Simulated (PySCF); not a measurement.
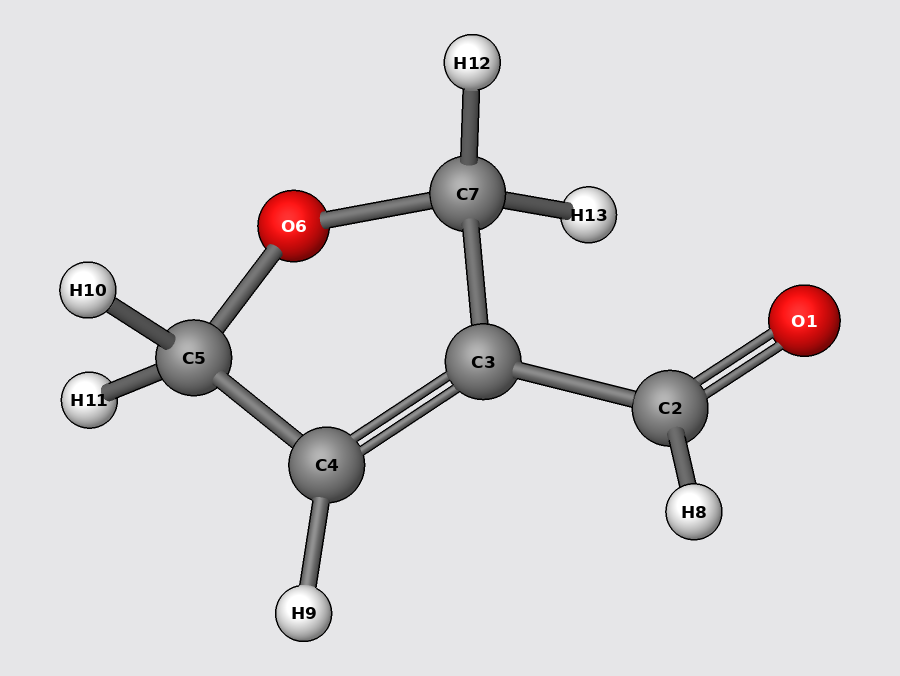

The questions are on isotropic NMR shieldings of the H atoms. Geometry: a frame of a GFN2-xTB molecular-dynamics simulation, not a minimum. Method: GIAO PBE0/pcSseg-1 NMR shielding, non-relativistic, gas phase (PySCF 2.14.0).

**Which H atom is the most shielded (lowest chemical shift)?**

H12 (26.50 ppm).

**Which H atom is the least shielded (highest chemical shift)?**

H8 (20.66 ppm).

**How wide is the range of H shifts?**

5.84 ppm.

Give the isotropic NMR shieldings of the H atoms atom by atom.

| atom | σ (ppm) |
| --- | --- |
| H8 | 20.66 |
| H9 | 23.64 |
| H10 | 25.47 |
| H11 | 24.94 |
| H12 | 26.50 |
| H13 | 25.06 |

Time and hardware: the PBE0/pcSseg-1 NMR shielding run behind this (13 atoms in its input) needed 39 s of wall time on one thread (processor not recorded).
